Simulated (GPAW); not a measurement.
# Eigenchannels: ethenedithiol between two Pt chains

The transmission of ethenedithiol between two Pt chains is taken apart here into eigenchannels, independent ways through the junction (PBE in GPAW, DZP basis). They are numbered by size at each energy, so that one number can stand for different waves at different energies. Spin–orbit coupling is left out. Both spins are treated alike.

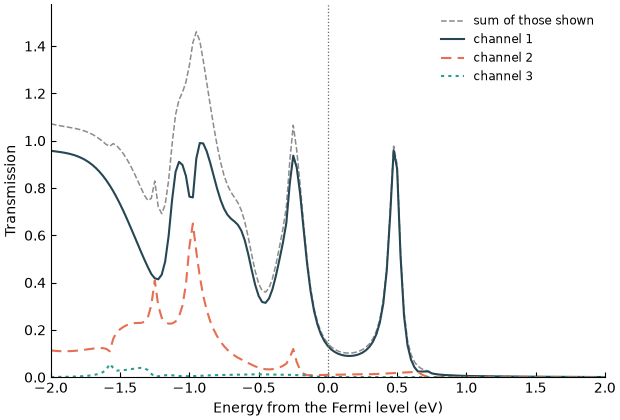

At the Fermi level channel 1, channel 2 and channel 3 pass 0.13, 0.01 and 0.00 of an electron wave for each spin; at low temperature one of them carries about 90 % of the current. The leads are straight, evenly spaced chains, which a free chain of such atoms needn't be. Between the leads the chain isn't straight: an atom stands 1.0 Å off the axis.

Values given without a source come from calculations.

Cost of the run (GPAW, transmission, PBE, LCAO, HPt8CS, 22 atoms, k-mesh 1×1×2, basis dzp, transverse mesh 1×1): 5.4 min of wall time on 1 thread of Arm Neoverse V1, shared host.
